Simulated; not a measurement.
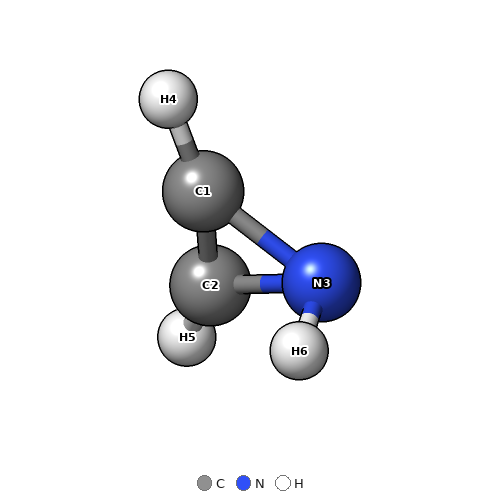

The system is C₂H₃N (SMILES C1=CN1) with the probe H2O; the picture shows it without the atoms that are moved over the map. The probe is moved over a plane parallel to the molecule's main plane, 2.67 Å above it. First axis: x of the probe's H atom. Second axis: y of the probe's H atom. Nothing is relaxed (molecule and probe rigid, the probe upright with H nearest the plane). The grid has 17 × 17 points; 153 points were computed and 136 follow by symmetry. Points are written as (first, second). Energies are in meV, from molecule and probe far apart, each relaxed in its own basis (no counterpoise correction). The restricted reference is unstable at some or all points, so the energies there are unreliable. Computed with RHF-MP2, frozen core/def2-SVPD.

Range: x of the probe's H atom from −2.96 to 2.96 Å; y of the probe's H atom from −2.96 to 2.96 Å.

**What will the energy surface look like?**

The lowest grid point is at (1.11 Å, 0.00 Å), −126 meV from molecule and probe far apart, each relaxed in its own basis (no counterpoise correction). No other kind of well shows on this grid. The highest grid point, (−1.48 Å, 0.00 Å), lies 141 meV above the lowest. Near the minimum the well is nearly round, with a curvature of about 0.085 eV/Å².

```tsv
y of the probe's H atom ↓, x of the probe's H atom →	−2.59	−1.85	−1.11	−0.37	0.37	1.11	1.85	2.59
2.96	−13	−18	−21	−20	−16	−12	−8	−5
2.22	−23	−32	−38	−39	−36	−31	−23	−15
1.48	−28	−34	−44	−57	−66	−64	−50	−32
0.74	−24	−12	−17	−58	−96	−106	−83	−51
0.00	−20	6	10	−52	−109	−126	−99	−60
−0.74	−24	−12	−17	−58	−96	−106	−83	−51
−1.48	−28	−34	−44	−57	−66	−64	−50	−32
−2.22	−23	−32	−38	−39	−36	−31	−23	−15
−2.96	−13	−18	−21	−20	−16	−12	−8	−5
```

The table holds every second grid line.

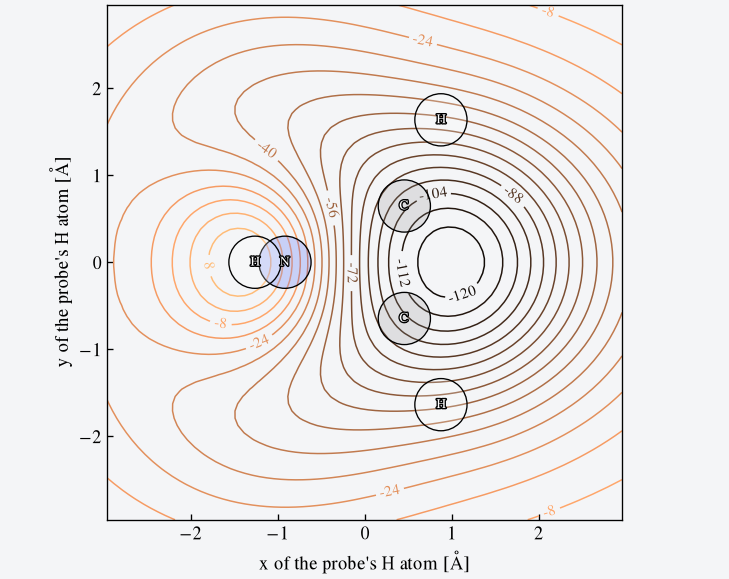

The picture shows contour lines labelled in meV, labelled circles for the molecule's atoms, projected on the plane. Between grid points the surface is interpolated.

Each point was launched as `dft run input.yaml --threads 1 --pin off --max-ram 2560MiB --backend cpu --events-out ev --progress --plain --runs-dir out`. Time for the 153 points that were run: 15 min on 1 thread of Arm Neoverse V2, on a shared host.
